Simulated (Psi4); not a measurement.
# BCl3 (boron trichloride): SVWN5/6-311+G(d,p)

What is the vertical ionisation energy of BCl3 (boron trichloride) at SVWN5/6-311+G**? 

The results are computed with Psi4 1.11.

1 further run of the same task is left out (it didn't finish).

### Step 1. The molecule

The species is BCl3 (4 atoms), meant as a singlet with charge 0. As SMILES, `ClB(Cl)Cl`. The coordinates come from a PBE0-D4/def2-TZVP relaxation.

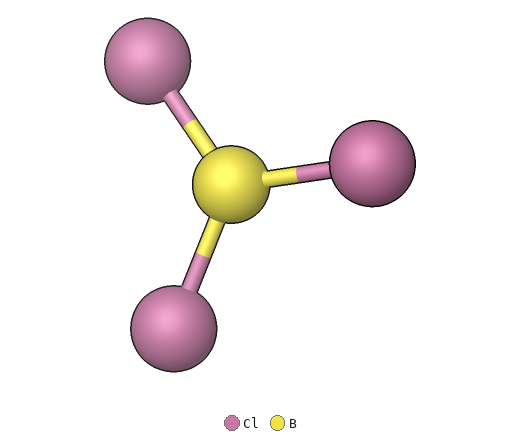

Viewed from a chosen angle; chlorine pink, boron yellow.

### Step 2. Energy and forces at SVWN5/6-311+G(d,p)

input.dat reads:

```
memory 2200 mb

molecule {
  0 1
  Cl
  B 1 r2
  Cl 2 r3 1 a3
  Cl 2 r4 1 a4 3 d4

  r2 = 1.737073
  r3 = 1.737081
  a3 = 119.99953
  r4 = 1.737051
  a4 = 119.99901
  d4 = 179.99938
  symmetry c1
}

set globals {
  basis                6-311+G**
  reference            rks
  puream               true
  e_convergence        1e-09
  d_convergence        1e-08
  scf_type             pk
  dft_radial_points    99
  dft_spherical_points 590
}

energy_value, wavefunction = gradient('scf', dft_functional={"name": "SVWN5", "x_functionals": {"LDA_X": {}}, "c_functionals": {"LDA_C_VWN": {}}}, return_wfn=True)
oeprop(wavefunction, 'MULLIKEN_CHARGES', 'DIPOLE', 'QUADRUPOLE', title='SCF')
```

On the command line:

```bash
$ psi4 -n 1 input.dat output.dat
```

output.dat, cut to the lines that bear on the results:

```text
[...]
  Running in c1 symmetry.
[...]
  Nuclear repulsion =  230.173186418441304
[...]
  Multiplicity = 1
[...]
  Nalpha       = 28
  Nbeta        = 28
[...]
    Number of basis functions: 112
[...]
   @RKS iter   1: -1400.76375021705690    1.28591e-01   4.86706e-03 ADIIS/DIIS
[...]
   @RKS iter  10: -1400.91323352869631   -5.91172e-12   5.74473e-10 DIIS
[...]
    Orbital Energies [Eh]
    ---------------------
    Doubly Occupied:
       1A   -100.377784     2A   -100.377781     3A   -100.377780
       4A     -9.179565     5A     -9.179563     6A     -9.179521
       7A     -7.038790     8A     -7.038786     9A     -7.038785
      10A     -7.032829    11A     -7.032826    12A     -7.032825
      13A     -7.030171    14A     -7.030168    15A     -7.030167
      16A     -6.570200    17A     -0.830324    18A     -0.782942
      19A     -0.782938    20A     -0.491549    21A     -0.427279
      22A     -0.427277    23A     -0.383715    24A     -0.324252
      25A     -0.324250    26A     -0.319960    27A     -0.319958
      28A     -0.289358
[...]
  @RKS Final Energy: -1400.91323352869631
   => Energetics <=
    Nuclear Repulsion Energy =            230.1731864184413041
    One-Electron Energy =               -2396.7266746871473515
    Two-Electron Energy =                 849.5877849542575859
    DFT Exchange-Correlation Energy =     -83.9475302142477062
    Empirical Dispersion Energy =           0.0000000000000000
    VV10 Nonlocal Energy =                  0.0000000000000000
    Total Energy =                      -1400.9132335286963098
[...]
  -Total Gradient:
     Atom            X                  Y                   Z
    ------   -----------------  -----------------  -----------------
       1        0.000000247737     0.000000314238    -0.001173764809
       2       -0.000000757546     0.000008483739     0.000004125623
       3        0.000000248613    -0.001026971284     0.000592478101
       4        0.000000258490     0.001013456409     0.000574475807
[...]
 Multipole Moments:
 ------------------------------------------------------------------------------------
     Multipole            Electronic (a.u.)      Nuclear  (a.u.)        Total (a.u.)
 ------------------------------------------------------------------------------------
 L = 1.  Multiply by 2.5417464519 to convert [e a0] to [Debye]
 Dipole X            :         -0.0000048            0.0000033           -0.0000015
 Dipole Y            :          0.0000540           -0.0000036            0.0000504
 Dipole Z            :          0.0000358           -0.0000091            0.0000267
 Magnitude           :                                                    0.0000570
 L = 2.  Multiply by 1.3450342976 to convert [e a0^2] to [Debye ang]
 Quadrupole XX       :        -31.8224758            0.0000000          -31.8224757
 Quadrupole XY       :         -0.0014896            0.0014867           -0.0000029
[...]
  Mulliken Charges: (a.u.)
   Center  Symbol    Alpha    Beta     Spin     Total
       1    CL     8.41165  8.41165  0.00000  0.17670
       2     B     2.76506  2.76506  0.00000 -0.53012
       3    CL     8.41165  8.41165  0.00000  0.17670
       4    CL     8.41164  8.41164  0.00000  0.17672
   Total alpha = 28.00000, Total beta = 28.00000, Total charge =  0.00000
    Psi4 run time: 0:00:17.74
```

Run time: 19 s. Hardware: 1 thread of Intel Xeon Platinum 8259CL at 2.50GHz (Skylake/Cascade Lake), shared host; peak memory 0.64 GiB.

### Step 3. The doublet cation: the energy at USVWN5/6-311+G(d,p)

job.inp reads:

```
memory 2200 MB

molecule {
  1 2
  Cl
  B 1 R2
  Cl 2 R3 1 A3
  Cl 2 R4 1 A4 3 D4

  R2 = 1.737073
  R3 = 1.737081
  A3 = 119.99953
  R4 = 1.737051
  A4 = 119.99901
  D4 = 179.99938
  symmetry c1
}

set {
  basis                6-311+G**
  reference            uks
  puream               true
  e_convergence        1e-09
  d_convergence        1e-08
  scf_type             pk
  dft_radial_points    99
  dft_spherical_points 590
  maxiter              100
}

energy("scf", dft_functional={"name": "SVWN5", "x_functionals": {"LDA_X": {}}, "c_functionals": {"LDA_C_VWN": {}}})
```

On the command line:

```bash
$ psi4 -n 1 job.inp job.out
```

job.out, cut to the lines that bear on the results:

```text
[...]
  Running in c1 symmetry.
[...]
  Nuclear repulsion =  230.173186418441304
[...]
  Multiplicity = 2
[...]
  Nalpha       = 28
  Nbeta        = 27
[...]
    Number of basis functions: 112
[...]
   @UKS iter   1: -1400.42423525755180    4.68106e-01   3.73511e-03 ADIIS/DIIS
[...]
   @UKS iter  11: -1400.50807763903299   -2.54659e-11   7.33485e-09 DIIS
[...]
   @S^2 Observed:                7.509345457E-01
[...]
    Orbital Energies [Eh]
    ---------------------
    Alpha Occupied:
       1A   -100.639892     2A   -100.639891     3A   -100.639889
       4A     -9.438573     5A     -9.438572     6A     -9.438531
       7A     -7.296113     8A     -7.296113     9A     -7.296111
      10A     -7.295527    11A     -7.295526    12A     -7.295525
      13A     -7.289252    14A     -7.289251    15A     -7.289250
      16A     -6.802447    17A     -1.076197    18A     -1.030529
      19A     -1.030527    20A     -0.727297    21A     -0.665908
      22A     -0.665907    23A     -0.613488    24A     -0.572387
      25A     -0.572384    26A     -0.552510    27A     -0.552509
      28A     -0.543172
    Alpha Virtual:
[...]
  @UKS Final Energy: -1400.50807763903299
   => Energetics <=
    Nuclear Repulsion Energy =            230.1731864184413041
    One-Electron Energy =               -2382.7898304332256885
    Two-Electron Energy =                 835.7002552912599640
    DFT Exchange-Correlation Energy =     -83.5916889155084846
    Empirical Dispersion Energy =           0.0000000000000000
    VV10 Nonlocal Energy =                  0.0000000000000000
    Total Energy =                      -1400.5080776390329902
[...]
 Multipole Moments:
 ------------------------------------------------------------------------------------
     Multipole            Electronic (a.u.)      Nuclear  (a.u.)        Total (a.u.)
 ------------------------------------------------------------------------------------
 L = 1.  Multiply by 2.5417464519 to convert [e a0] to [Debye]
 Dipole X            :         -0.0000048            0.0000033           -0.0000016
 Dipole Y            :          0.0000206           -0.0000036            0.0000170
 Dipole Z            :          0.0000040           -0.0000091           -0.0000051
 Magnitude           :                                                    0.0000178
[...]
```

It took 14 s on 1 thread of Intel Xeon Platinum 8259CL at 2.50GHz (Skylake/Cascade Lake), shared host; peak memory 0.65 GiB.

### Step 4. Results

At SVWN5/6-311+G**:

```
                                          quantity           value
                        singlet BCl3: total energy  -1400.91323 Eh
                       singlet BCl3: dipole moment          0.00 D
                         singlet BCl3: HOMO energy        -7.87 eV
                         singlet BCl3: LUMO energy        -2.92 eV
                       singlet BCl3: HOMO–LUMO gap         4.95 eV
            singlet BCl3: largest force on an atom      0.061 eV/Å
                      doublet cation: total energy  -1400.50808 Eh
doublet cation: HOMO energy (highest over α and β)       -14.78 eV
 doublet cation: LUMO energy (lowest over α and β)       -14.21 eV
                              doublet cation: ⟨S²⟩           0.751
vertical ionisation energy (to the doublet cation)       11.025 eV
```

The vertical ionisation energy comes to 11.02 eV (254 kcal/mol). −ε(HOMO) before ionisation, 7.87 eV, is 3.15 eV below this ionisation energy.
